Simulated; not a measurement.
# Run report: TaNH2ClF4, geometry relaxation (part 2 of 2)

TaNH2ClF4, multiplicity 2; UKS PBE/def2-SVP. The run did not end well. The input holds or restrains some coordinates. It belongs to a series of runs on one base structure; here: pulled along the bonds that form and break, towards end A.

Geometry of the input (Å):
```
Ta 0.0000  0.0000  0.0000
Cl 2.7200  0.0000  0.0000
N  0.0000  0.0000  2.1600
H  -0.2456  -0.8845  2.6900
H  0.2456  0.8845  2.6900
F  0.0000  0.0000  -1.9300
F  -0.9650  1.6714  0.0000
F  -0.9650  -1.6714  0.0000
F  4.5200  0.0000  0.0000
```

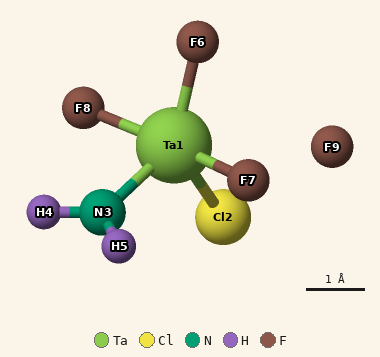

Fig. 1: The geometry at step 14 of the log (ball-and-stick view, seen at a tilt; atoms are numbered from 1 in the order of the input).

## Trajectory as extended XYZ (Å, eV, eV/Å), 24 of the 25 frames kept, from step=1 to step=25
```
9
Properties=species:S:1:pos:R:3:forces:R:3 step=1 energy=-26438.38622
Ta    0.0000    0.0000    0.0000   -0.9927  -0.0964   1.7221
Cl    2.7200    0.0000    0.0000   -3.1919   0.0179   0.0549
N     0.0000    0.0000    2.1600   -0.0238  -0.0952  -2.4573
H    -0.2456   -0.8845    2.6900    0.4951   1.4335  -0.0996
H     0.2456    0.8845    2.6900   -0.4192  -1.4528  -0.0792
F     0.0000    0.0000   -1.9300    0.2076   0.0026   0.8218
F    -0.9650    1.6714    0.0000    1.1195  -1.3304  -0.0320
F    -0.9650   -1.6714    0.0000    1.1061   1.5102   0.1360
F     4.5200    0.0000    0.0000    1.6992   0.0105  -0.0667
9
Properties=species:S:1:pos:R:3:forces:R:3 step=2 energy=-26439.32536
Ta    0.0123   -0.0007    0.0272    0.1419  -0.0359   0.8895
Cl    2.5202    0.0005    0.0019   -1.7876   0.0367   0.0199
N     0.0001   -0.0014    2.1186   -0.1597  -0.0939  -1.4162
H    -0.2355   -0.8587    2.6813    0.3624   1.0428  -0.1664
H     0.2373    0.8567    2.6812   -0.3066  -1.0795  -0.1745
F     0.0072    0.0000   -1.9041    0.0744  -0.0077   0.6685
F    -0.9409    1.6487    0.0004    0.7223  -0.8391   0.0263
F    -0.9425   -1.6454    0.0053    0.6751   0.9683   0.1925
F     4.6519    0.0003   -0.0020    0.2778   0.0083  -0.0396
9
Properties=species:S:1:pos:R:3:forces:R:3 step=3 energy=-26439.57874
Ta   -0.0208   -0.0007    0.0401    0.4720   0.0285  -0.0401
Cl    2.3593    0.0021    0.0042   -0.4123   0.0370   0.1966
N    -0.0093   -0.0025    2.0925   -0.2476  -0.0151  -0.4665
H    -0.2284   -0.8389    2.6783    0.2605   0.6710  -0.1529
H     0.2311    0.8337    2.6758   -0.2099  -0.7788  -0.2149
F     0.0036   -0.0005   -1.8901   -0.0680  -0.0119   0.4854
F    -0.9343    1.6401    0.0018    0.2336  -0.1045   0.0656
F    -0.9379   -1.6338    0.0116    0.1533   0.1652   0.2148
F     4.8467    0.0005   -0.0042   -0.1817   0.0087  -0.0880
9
Properties=species:S:1:pos:R:3:forces:R:3 step=4 energy=-26439.57693
Ta   -0.0700    0.0044    0.0291    1.1690   0.1347   0.0189
Cl    2.3554    0.0164    0.0905   -0.9950   0.0117   0.0765
N    -0.1007    0.0014    2.0501    0.1368  -0.1921   0.2095
H    -0.1986   -0.8383    2.6534    0.0252   0.3473  -0.1928
H     0.2140    0.7922    2.6435   -0.2113  -0.2417  -0.1241
F    -0.0469   -0.0094   -1.8850   -0.0040  -0.0724   0.0658
F    -0.9255    1.6698    0.0095    0.0933   0.0001   0.0015
F    -0.9579   -1.6386    0.0664    0.0058   0.0061   0.0224
F     5.0402    0.0022   -0.0476   -0.2199   0.0064  -0.0777
9
Properties=species:S:1:pos:R:3:forces:R:3 step=5 energy=-26439.59902
Ta   -0.0672    0.0061    0.0283    1.2409   0.1255   0.1039
Cl    2.3535    0.0258    0.1826   -0.9207  -0.0061  -0.1052
N    -0.1082   -0.0077    2.0441   -0.0092  -0.1307   0.1791
H    -0.1950   -0.8454    2.6451   -0.0069   0.2093  -0.1144
H     0.1757    0.7875    2.6410   -0.1374  -0.1348  -0.0591
F    -0.0354   -0.0276   -1.8846    0.0443  -0.0789   0.0438
F    -0.8866    1.6876    0.0006    0.0487   0.0097   0.0174
F    -0.9609   -1.6350    0.0703    0.0035  -0.0006  -0.0039
F     5.0342    0.0088   -0.1174   -0.2633   0.0065  -0.0615
9
Properties=species:S:1:pos:R:3:forces:R:3 step=6 energy=-26439.63479
Ta   -0.0357    0.0115    0.0505    1.3637   0.1331   0.1005
Cl    2.3813    0.0372    0.2718   -0.9134  -0.0291  -0.1658
N    -0.1597   -0.0230    2.0582   -0.0440   0.1203   0.1261
H    -0.2576   -0.8566    2.6521   -0.0441  -0.0180   0.0100
H     0.0366    0.7834    2.6739   -0.0657  -0.1050  -0.0736
F     0.0473   -0.0653   -1.8599    0.0036  -0.0674   0.0518
F    -0.8024    1.7161   -0.0018    0.0047  -0.0128   0.0195
F    -0.9431   -1.6245    0.0794    0.0025  -0.0265  -0.0518
F     5.0433    0.0212   -0.3141   -0.3073   0.0053  -0.0168
9
Properties=species:S:1:pos:R:3:forces:R:3 step=7 energy=-26439.66690
Ta    0.0208    0.0190    0.0690    1.3531   0.0515   0.0662
Cl    2.4391    0.0423    0.2434   -1.0280  -0.0294  -0.0568
N    -0.1952   -0.0285    2.0717    0.0349   0.1925   0.1477
H    -0.3612   -0.8587    2.6549   -0.0496  -0.0360  -0.0302
H    -0.0768    0.7801    2.7072   -0.0482  -0.1340  -0.1642
F     0.0083   -0.0884   -1.8412   -0.0126  -0.0240   0.0471
F    -0.7220    1.7343    0.0144    0.0154   0.0096   0.0272
F    -0.8733   -1.6276    0.0986    0.0286  -0.0344  -0.0251
F     5.0705    0.0276   -0.4079   -0.2936   0.0042  -0.0120
9
Properties=species:S:1:pos:R:3:forces:R:3 step=8 energy=-26439.69571
Ta    0.1029    0.0254    0.0892    1.3278  -0.1896   0.0601
Cl    2.5198    0.0328    0.2795   -1.1296  -0.0076  -0.1010
N    -0.2349   -0.0305    2.0769   -0.2016  -0.0685   0.5402
H    -0.5504   -0.8458    2.6414    0.1650   0.2832  -0.3979
H    -0.2087    0.7793    2.7288    0.0106  -0.1926  -0.3701
F    -0.0616   -0.1115   -1.8181    0.0216   0.1093   0.2625
F    -0.6042    1.7577    0.0590    0.0444   0.0590  -0.0452
F    -0.7422   -1.6527    0.1243    0.0638   0.0044   0.0345
F     5.0892    0.0452   -0.5710   -0.3021   0.0023   0.0169
9
Properties=species:S:1:pos:R:3:forces:R:3 step=9 energy=-26439.71967
Ta    0.1554    0.0158    0.1267    1.3750  -0.1529  -0.1320
Cl    2.5785    0.0131    0.3308   -1.2119  -0.0103  -0.0863
N    -0.3021   -0.0250    2.0795   -0.1617  -0.3361   0.5057
H    -0.6486   -0.8391    2.6270    0.1786   0.2657  -0.4213
H    -0.3353    0.7826    2.7178    0.0105   0.1418  -0.1494
F    -0.0445   -0.0873   -1.7787   -0.0101   0.0566   0.2681
F    -0.5123    1.7652    0.0816    0.0515   0.0644   0.0008
F    -0.6573   -1.6793    0.1567    0.0826  -0.0273  -0.0369
F     5.0762    0.0541   -0.7315   -0.3145  -0.0019   0.0513
9
Properties=species:S:1:pos:R:3:forces:R:3 step=10 energy=-26439.78396
Ta    0.2134   -0.0035    0.1527    1.6126  -0.0507   0.0107
Cl    2.6257   -0.0219    0.4682   -1.1715  -0.0048  -0.2965
N    -0.3178   -0.0167    2.0795   -0.3861   0.1025   0.3504
H    -0.7038   -0.8253    2.5899    0.1275  -0.0261  -0.1509
H    -0.5004    0.8169    2.6625    0.0995  -0.0276  -0.2090
F    -0.0509   -0.0340   -1.7414   -0.0429  -0.0091   0.1623
F    -0.3999    1.7704    0.1259    0.0395   0.0474   0.0455
F    -0.5273   -1.7325    0.1677    0.0704  -0.0246  -0.0296
F     4.9712    0.0465   -0.8950   -0.3491  -0.0070   0.1170
9
Properties=species:S:1:pos:R:3:forces:R:3 step=11 energy=-26439.85498
Ta    0.2850   -0.0146    0.1816    1.1014   0.0087  -0.0141
Cl    2.6894   -0.0571    0.4987   -1.1226   0.0187  -0.2525
N    -0.3949    0.0036    2.0683   -0.3005   0.4550   0.3581
H    -0.7475   -0.8237    2.5727    0.1017  -0.0122  -0.1639
H    -0.6862    0.8498    2.6116    0.2629  -0.4889  -0.5396
F    -0.1137    0.0171   -1.6944    0.0337  -0.0639   0.4507
F    -0.2706    1.7856    0.1926    0.1268  -0.0125   0.0302
F    -0.3621   -1.7876    0.1916    0.1451   0.1044  -0.0119
F     4.9106    0.0269   -1.0128   -0.3485  -0.0093   0.1429
9
Properties=species:S:1:pos:R:3:forces:R:3 step=12 energy=-26439.94119
Ta    0.3152   -0.0095    0.1951    1.3017  -0.0363   0.1321
Cl    2.7050   -0.0827    0.5961   -1.0215   0.0487  -0.3713
N    -0.4571    0.0088    2.0348   -0.2962   0.3020   0.1911
H    -0.7993   -0.8277    2.5309    0.0781   0.0189  -0.1821
H    -0.7706    0.8538    2.5558    0.2150  -0.3408  -0.4170
F    -0.2047    0.0194   -1.6426   -0.0207  -0.0284   0.3700
F    -0.0800    1.8382    0.2226    0.0483  -0.0619   0.0553
F    -0.1871   -1.8334    0.2148    0.0597   0.1112   0.0307
F     4.7887    0.0331   -1.0975   -0.3642  -0.0134   0.1912
9
Properties=species:S:1:pos:R:3:forces:R:3 step=14 energy=-26440.11260
Ta    0.4230   -0.0070    0.2498    1.1708  -0.0133  -0.2632
Cl    2.7880   -0.1085    0.8007   -0.7283   0.0616  -0.5401
N    -0.5665    0.0076    1.9272   -0.0879  -0.4037  -0.0560
H    -0.9539   -0.8353    2.3662   -0.0014   0.0304  -0.0140
H    -0.8520    0.8632    2.3888   -0.2024   0.4722   0.2786
F    -0.3420    0.0043   -1.4865    0.0567   0.0533   0.2617
F     0.2574    1.8894    0.3177    0.0675  -0.3133   0.0141
F     0.1022   -1.8789    0.3088    0.1235   0.1381  -0.0015
F     4.4539    0.0654   -1.2628   -0.3985  -0.0253   0.3204
9
Properties=species:S:1:pos:R:3:forces:R:3 step=15 energy=-26440.15467
Ta    0.4754   -0.0022    0.2957    1.0677  -0.0062  -0.1766
Cl    2.8453   -0.1191    0.8504   -0.6922   0.0786  -0.5279
N    -0.6327    0.0092    1.8980   -0.0094  -0.3227  -0.1248
H    -1.0364   -0.8395    2.3119    0.0118   0.0653  -0.0091
H    -0.9781    0.8672    2.3174   -0.1747   0.3678   0.2473
F    -0.3225    0.0189   -1.4182    0.0775   0.0453   0.2204
F     0.4048    1.9048    0.3829    0.0194  -0.4463   0.0058
F     0.2503   -1.8917    0.3624    0.0957   0.2432  -0.0130
F     4.3039    0.0524   -1.3905   -0.3958  -0.0250   0.3778
9
Properties=species:S:1:pos:R:3:forces:R:3 step=16 energy=-26440.19442
Ta    0.5239   -0.0119    0.3069    0.8581   0.0634   0.2860
Cl    2.8776   -0.1281    0.9467   -0.6580   0.0895  -0.6092
N    -0.6675    0.0168    1.8602    0.1329  -0.1884  -0.1945
H    -1.0701   -0.8300    2.2787    0.0015   0.0462  -0.0182
H    -1.0139    0.8795    2.2840   -0.0714   0.1392   0.0819
F    -0.2849    0.0327   -1.3919    0.0607   0.0039   0.0212
F     0.4813    1.8901    0.4107    0.0490  -0.2965  -0.0111
F     0.3436   -1.9030    0.3702    0.0348   0.1726   0.0028
F     4.1200    0.0540   -1.4556   -0.4077  -0.0298   0.4412
9
Properties=species:S:1:pos:R:3:forces:R:3 step=17 energy=-26440.25707
Ta    0.5542   -0.0153    0.3005    0.9255   0.0262   0.3672
Cl    2.8787   -0.1304    1.0385   -0.5868   0.0859  -0.6866
N    -0.6597    0.0182    1.8336    0.0708  -0.0804  -0.1131
H    -1.0640   -0.8262    2.2543   -0.0109   0.0244  -0.0189
H    -0.9973    0.8835    2.2667   -0.0339   0.0337   0.0096
F    -0.2396    0.0348   -1.4025    0.0291  -0.0041  -0.0570
F     0.5291    1.8813    0.4071    0.0423  -0.1390  -0.0117
F     0.3884   -1.9052    0.3620    0.0104   0.0892  -0.0011
F     3.9202    0.0592   -1.4503   -0.4465  -0.0358   0.5116
9
Properties=species:S:1:pos:R:3:forces:R:3 step=18 energy=-26440.33443
Ta    0.5837   -0.0155    0.2970    1.0785  -0.0449   0.2695
Cl    2.8818   -0.1307    1.1159   -0.5355   0.0798  -0.7361
N    -0.6445    0.0177    1.8128   -0.0636   0.0448   0.0226
H    -1.0537   -0.8249    2.2316   -0.0160   0.0042  -0.0222
H    -0.9840    0.8841    2.2491    0.0063  -0.0619  -0.0508
F    -0.1846    0.0355   -1.4168   -0.0060  -0.0036  -0.0791
F     0.5682    1.8753    0.4020    0.0317   0.0332   0.0009
F     0.4203   -1.9027    0.3554    0.0048  -0.0096  -0.0007
F     3.7228    0.0613   -1.4370   -0.5002  -0.0420   0.5957
9
Properties=species:S:1:pos:R:3:forces:R:3 step=19 energy=-26440.41967
Ta    0.6159   -0.0155    0.2925    1.2089  -0.0977   0.1603
Cl    2.8868   -0.1328    1.1954   -0.5071   0.0784  -0.7827
N    -0.6300    0.0177    1.7908   -0.1518   0.1437   0.1073
H    -1.0432   -0.8235    2.2081   -0.0191  -0.0134  -0.0263
H    -0.9720    0.8848    2.2296    0.0420  -0.1393  -0.1027
F    -0.1359    0.0369   -1.4281   -0.0360  -0.0050  -0.0774
F     0.6066    1.8709    0.3973    0.0303   0.1602   0.0144
F     0.4544   -1.9009    0.3481    0.0040  -0.0767   0.0023
F     3.5273    0.0624   -1.4238   -0.5713  -0.0502   0.7048
9
Properties=species:S:1:pos:R:3:forces:R:3 step=20 energy=-26440.53668
Ta    0.6489   -0.0144    0.2858    1.3712  -0.1400  -0.0710
Cl    2.8897   -0.1350    1.2705   -0.4571   0.0778  -0.8050
N    -0.6111    0.0175    1.7689   -0.2531   0.2163   0.1959
H    -1.0282   -0.8226    2.1842   -0.0186  -0.0255  -0.0283
H    -0.9570    0.8848    2.2084    0.0695  -0.1923  -0.1351
F    -0.0939    0.0380   -1.4390   -0.0794  -0.0043  -0.0514
F     0.6426    1.8688    0.3908    0.0290   0.2524   0.0322
F     0.4879   -1.8986    0.3389    0.0067  -0.1233   0.0096
F     3.3310    0.0616   -1.3984   -0.6683  -0.0610   0.8533
9
Properties=species:S:1:pos:R:3:forces:R:3 step=21 energy=-26440.75281
Ta    0.7071   -0.0122    0.2577    0.9522  -0.0574  -0.1483
Cl    2.8981   -0.1420    1.3428   -0.3197   0.0876  -0.7833
N    -0.5836    0.0206    1.7395   -0.0405   0.1970   0.0203
H    -0.9939   -0.8199    2.1630    0.0176  -0.0388  -0.0724
H    -0.9437    0.8824    2.1821    0.1415  -0.2041  -0.1989
F    -0.1022    0.0443   -1.4415    0.0356  -0.0140   0.0581
F     0.6598    1.8733    0.3802    0.0796   0.1139   0.0274
F     0.5206   -1.8965    0.3193    0.0388  -0.0131   0.0183
F     3.1479    0.0501   -1.3331   -0.9052  -0.0712   1.0789
9
Properties=species:S:1:pos:R:3:forces:R:3 step=22 energy=-26441.02518
Ta    0.7502   -0.0084    0.2287    1.2836  -0.0543  -0.5191
Cl    2.8956   -0.1438    1.4236   -0.2856   0.0839  -0.7505
N    -0.5500    0.0195    1.7106   -0.1327   0.1698   0.0803
H    -0.9616   -0.8204    2.1360    0.0455  -0.0294  -0.0792
H    -0.9166    0.8779    2.1530    0.1494  -0.1604  -0.1671
F    -0.1013    0.0462   -1.4477    0.0028  -0.0046   0.0285
F     0.6858    1.8764    0.3718    0.0744   0.0765   0.0401
F     0.5455   -1.8906    0.3084    0.0598  -0.0005   0.0207
F     2.9623    0.0433   -1.2743   -1.1972  -0.0812   1.3462
9
Properties=species:S:1:pos:R:3:forces:R:3 step=23 energy=-26441.45579
Ta    0.7976   -0.0055    0.1875    1.8050  -0.0463  -1.1265
Cl    2.8831   -0.1448    1.4860   -0.2422   0.0745  -0.5600
N    -0.5131    0.0202    1.6820   -0.3425   0.1756   0.3192
H    -0.9194   -0.8186    2.1173    0.0693  -0.0261  -0.0728
H    -0.8837    0.8743    2.1331    0.1892  -0.1774  -0.1710
F    -0.1003    0.0501   -1.4617   -0.0341  -0.0033  -0.0154
F     0.6950    1.8747    0.3633    0.0612   0.1019   0.0556
F     0.5647   -1.8829    0.2945    0.0410  -0.0219   0.0350
F     2.7862    0.0325   -1.1919   -1.5468  -0.0771   1.5358
9
Properties=species:S:1:pos:R:3:forces:R:3 step=24 energy=-26441.98549
Ta    0.8513   -0.0032    0.1425    2.7148  -0.0548  -2.1511
Cl    2.8696   -0.1463    1.5764   -0.4221   0.0600  -0.2483
N    -0.4818    0.0195    1.6524   -0.6640   0.1489   0.8460
H    -0.8845   -0.8175    2.0968    0.0495  -0.0378  -0.0301
H    -0.8468    0.8704    2.1128    0.1403  -0.1158  -0.0996
F    -0.0981    0.0516   -1.4764   -0.1435   0.0032   0.0370
F     0.7131    1.8737    0.3545   -0.0055   0.0769   0.0990
F     0.5817   -1.8756    0.2833    0.0008  -0.0131   0.0650
F     2.6056    0.0276   -1.1322   -1.6703  -0.0674   1.4821
9
Properties=species:S:1:pos:R:3:forces:R:3 step=25 energy=-26442.49980
Ta    0.8455    0.0021    0.0072    2.8489  -0.0911  -1.4779
Cl    2.6850   -0.1316    1.6387   -0.3236   0.0004   0.8379
N    -0.3896    0.0154    1.6538   -0.6241   0.0712   1.0674
H    -0.7654   -0.8216    2.1243    0.1033  -0.0410  -0.0176
H    -0.7040    0.8656    2.1492    0.1298  -0.0361  -0.0420
F    -0.1975    0.0467   -1.5423   -0.3379   0.0256  -0.3427
F     0.6816    1.8662    0.3018   -0.1010   0.1738  -0.0620
F     0.5618   -1.8601    0.2334   -0.0928  -0.1022  -0.1028
F     2.5926    0.0172   -0.9561   -1.6026  -0.0007   0.1399
```

## What the run reported

```tsv
quantity	value
outcome	not converged
wall time	1.7 min (CPU time 6.7 min)
peak memory	0.36 GiB
```

The run did not converge: “geometry relaxation did not converge after 25 steps: max|allowed force component| = 2.85e0 eV/Å without the restraints, 3.96e0 eV/Å with the forces of `relax.restrain` added, the figure compared with `relax.f_tol` (threshold 1.5e-1). Raise `relax.max_steps` over both its present limit and 25, loosen `relax.f_tol`, or start from a geometry closer to equilibrium …” Its last values aren't those of a finished run.

Hardware: 4 threads of Arm Neoverse V2. The host was shared, and the program was a development build.
